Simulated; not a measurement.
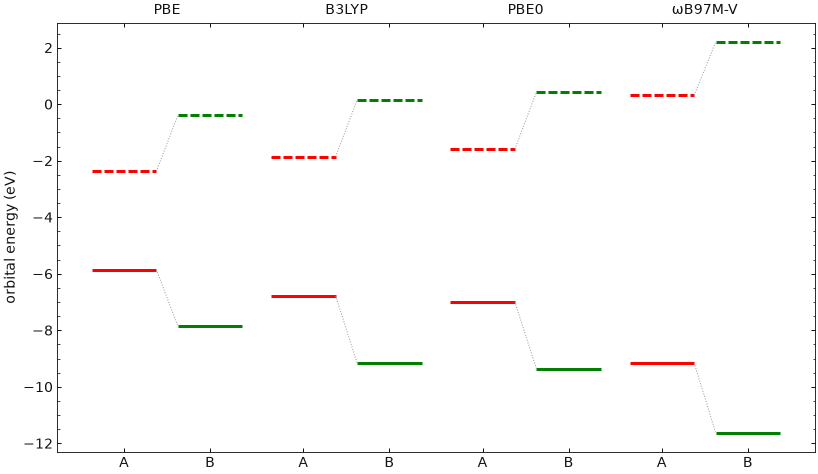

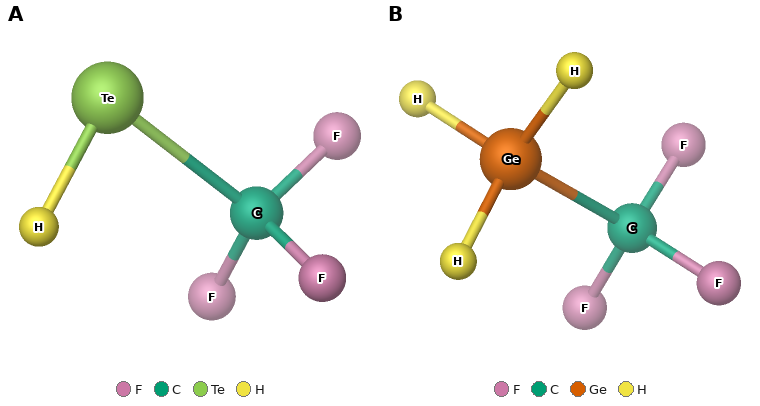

One change: A, CHF₃Te (SMILES FC(F)(F)[TeH]), becomes B, CH₃F₃Ge (SMILES F[C](F)(F)[GeH3]). TeH on C is replaced by GeH₃. HOMO (solid) and LUMO (dashed) computed in def2-TZVPP at PBE0-D4/def2-TZVP geometries, both minima by their frequencies, gas phase. Empty levels above zero depend strongly on the basis.

What does the change do to HOMO and LUMO?

PBE: the HOMO falls by 1.99 eV, the LUMO rises by 1.99 eV, and the separation goes from 3.48 to 7.47 eV. B3LYP: the HOMO falls by 2.38 eV, the LUMO rises by 2.00 eV, and the separation goes from 4.93 to 9.31 eV. PBE0: the HOMO falls by 2.36 eV, the LUMO rises by 2.01 eV, and the separation goes from 5.41 to 9.79 eV. ωB97M-V: the HOMO falls by 2.46 eV, the LUMO rises by 1.88 eV, and the separation goes from 9.48 to 13.82 eV.

Do the functionals agree on the effect?

They agree on the direction for both levels; the HOMO shift lies between −2.46 and −1.99 eV and the LUMO shift between 1.88 and 2.01 eV, while the separations themselves differ by up to 6.4 eV between functionals.

Note: core potentials past krypton; spin-orbit coupling is left out, and with Te it can shift these values.
